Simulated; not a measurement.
System: FeNiF₅, space group Immm (No. 71), 7 atoms in the cell.

Space group Immm (No. 71). a = 3.555 Å, b = 6.199 Å, c = 7.424 Å, α = 90.00°, β = 90.00°, γ = 90.00°
| atom | site | symmetry | x | y | z |
| --- | --- | --- | --- | --- | --- |
| Ni | 2a | mmm | 0.0000 | 0.0000 | 0.0000 |
| Fe | 2c | mmm | 0.5000 | 0.5000 | 0.0000 |
| F | 4i | mm2 | 0.5000 | 0.5000 | 0.7580 |
| F | 2d | mmm | 0.0000 | 0.5000 | 0.0000 |
| F | 4h | m2m | 0.5000 | 0.7910 | 0.0000 |

DFT with r2SCAN, PAW plane waves, Ueff = 2.27 eV on Fe d; Ueff = 6.02 eV on Ni d, spin-polarised, 6×6×6 k mesh, 500 eV cutoff, Fermi-Dirac smearing of 0.1 eV.

What will the density of states look like?

There is a gap; over the k points computed it is 2.05 eV. By projected weight, the top eV of the valence band is F 2p (55 %) and Fe 3d (40 %); the bottom eV of the conduction band is Fe 3d (90 %). The gap is of charge-transfer type, from anion p to metal d states. The two spin channels differ: the cell has a net moment of 3.0 μB, with spin up in the majority. Local moments are larger (6.8 μB in all) and partly cancel.

Gaps of Fe, Co and Ni magnets come out somewhat low on these PAW datasets. The structure was built from a prototype or by substitution, so it need not be a known phase. Some starting moments didn't survive the run. The cell is at 21 GPa in this functional.

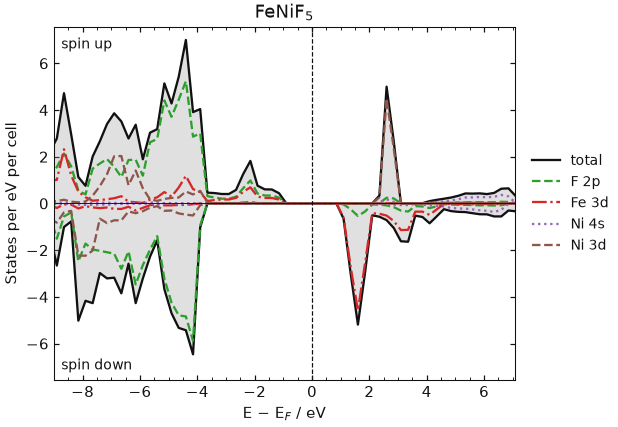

Density of states. Energies are counted from the Fermi level. The partial curves are projected on Löwdin-orthogonalised atomic shells. Spin-down states are drawn negative.

Time and hardware: the run behind this (7 atoms in its input) took 5.2 min (wall time) on one thread (processor not recorded). The program was a development build.
